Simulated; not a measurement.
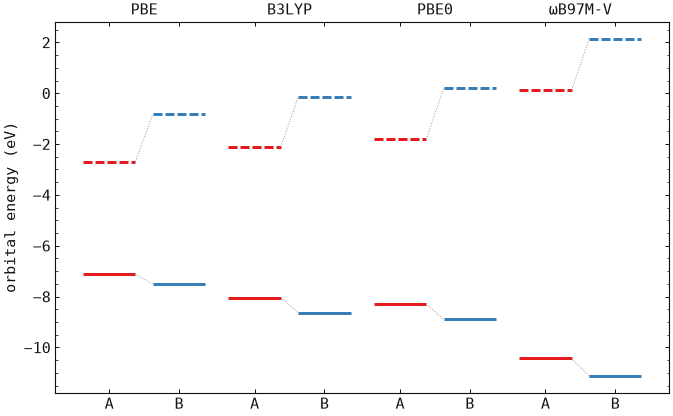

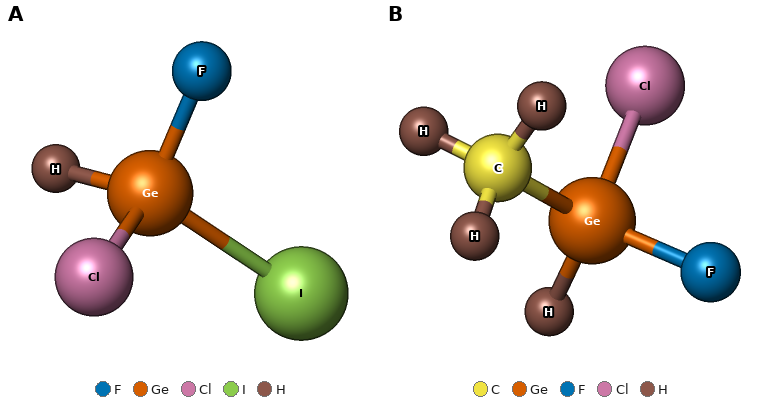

One change: A, GeHIClF (SMILES [F][Ge@H]([Cl])[I]), becomes B, CH₄ClFGe (SMILES [CH3][Ge@H]([F])[Cl]). I on Ge is replaced by CH₃. HOMO (solid) and LUMO (dashed) computed in def2-TZVPP at PBE0-D4/def2-TZVP geometries, both minima by their frequencies, gas phase. Empty levels above zero depend strongly on the basis.

What does the change do to HOMO and LUMO?

PBE: the HOMO falls by 0.39 eV, the LUMO rises by 1.87 eV, and the separation goes from 4.43 to 6.68 eV. B3LYP: the HOMO falls by 0.60 eV, the LUMO rises by 1.97 eV, and the separation goes from 5.93 to 8.50 eV. PBE0: the HOMO falls by 0.60 eV, the LUMO rises by 2.01 eV, and the separation goes from 6.48 to 9.09 eV. ωB97M-V: the HOMO falls by 0.69 eV, the LUMO rises by 2.04 eV, and the separation goes from 10.54 to 13.27 eV.

Do the functionals agree on the effect?

They agree on the direction for both levels; the HOMO shift lies between −0.69 and −0.39 eV and the LUMO shift between 1.87 and 2.04 eV, while the separations themselves differ by up to 6.6 eV between functionals.

Note: core potentials past krypton; spin-orbit coupling is left out, and with I it can shift these values.
